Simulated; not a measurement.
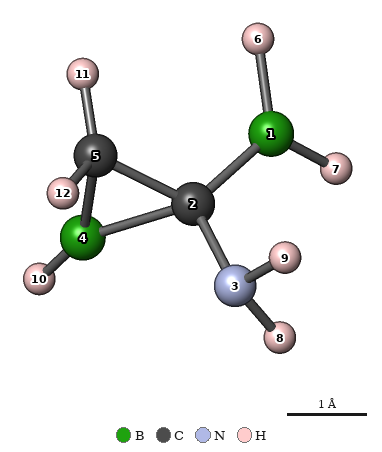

This is the input geometry for a relaxation of C₂H₇B₂N. The picture is a ball-and-stick view, seen at a tilt.

The run was meant to prepare an end point of a later path (torsion) calculation, from a guessed geometry; whether the relaxed structure still is that end point isn't judged here.

These are results of RKS B3LYP-D4/6-31G*, not measurements.

The input:
```yaml
crystal:
  periodic: [false, false, false]
  atoms:
    - { symbol: B, position_ang: [-1.1831, 0.9308, 0.183] }
    - { symbol: C, position_ang: [0.01, -0.0238, 0.1058] }
    - { symbol: "N", position_ang: [-0.0794, -1.1147, -0.82689] }
    - { symbol: B, position_ang: [0.80689, -0.42339, 1.52314] }
    - { symbol: C, position_ang: [1.37708, 0.5439, 0.26685] }
    - { symbol: H, position_ang: [-1.0452, 2.1492, 0.3146] }
    - { symbol: H, position_ang: [-2.2811, 0.544, 0.3941] }
    - { symbol: H, position_ang: [-0.91864, -1.72922, -0.54853] }
    - { symbol: H, position_ang: [-0.24692, -0.79136, -1.78802] }
    - { symbol: H, position_ang: [0.85381, -0.90797, 2.5237] }
    - { symbol: H, position_ang: [1.42765, 1.60064, 0.53031] }
    - { symbol: H, position_ang: [2.1753, -0.00054, -0.27561] }
basis:
  gaussian: { orbitals: "6-31G*" }
hamiltonian:
  xc: b3lyp
  dispersion: d4
relax:
  f_tol: 0.015
  max_steps: 40
```

Run as
```bash
dft run input.yaml --threads 1 --pin off --max-ram 2048MiB --backend cpu --events-out ev --progress --plain --runs-dir out
```

**What does the optimiser find from here?**

The largest move after the best rigid fit is that of H9, 1.15 Å. By element the largest moves are H 1.15 Å, B 0.64 Å, C 0.53 Å, N 0.45 Å. Among the contacts that change: N3–B4 2.605 → 1.568 Å, B4–C5 1.685 → 1.560 Å, C2–N3 1.438 → 1.521 Å, B4–H10 1.113 → 1.184 Å. New bonds form: N3–B4 (2.61 → 1.57 Å). Bond angles that change, for instance: N3–C2–B4 113.4° → 59.4°, N3–C2–C5 114.6° → 95.8°, C2–B4–H10 152.3° → 135.7°. Over 18 accepted moves (21 points after the start) the energy falls by 208.8 kJ/mol. Largest force component: 5.2 eV/Å at the start, 0.0031 eV/Å at the end. The line search rejected the trial steps at points 10, 14, 20 of the run, counted from 0. The run took 2.6 min on 1 thread of Intel(R) Xeon(R) Platinum 8488C (Sapphire Rapids), with other jobs on the host, peak memory 0.19 GiB.

The structure at the end:

```xyz
12

B    -1.2661    1.0673    0.3316
C    -0.0501    0.4123   -0.1896
N    -0.0573   -1.0962   -0.3804
B     0.6390   -0.5702    0.9228
C     1.4313    0.5182    0.1339
H    -1.1959    2.1595    0.8136
H    -2.3183    0.4875    0.2909
H    -0.9785   -1.5256   -0.3305
H     0.4835   -1.4393   -1.1766
H     0.3707   -0.9297    2.0187
H     1.7214    1.4312    0.6503
H     2.1167    0.2625   -0.6823
```

After the run, drawn alike:

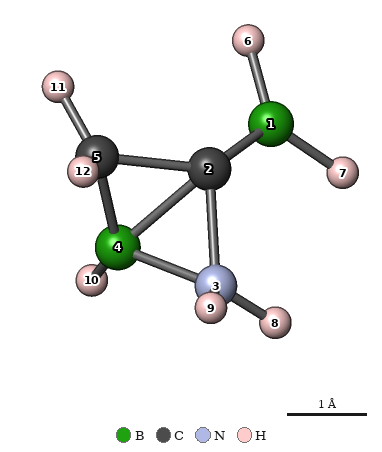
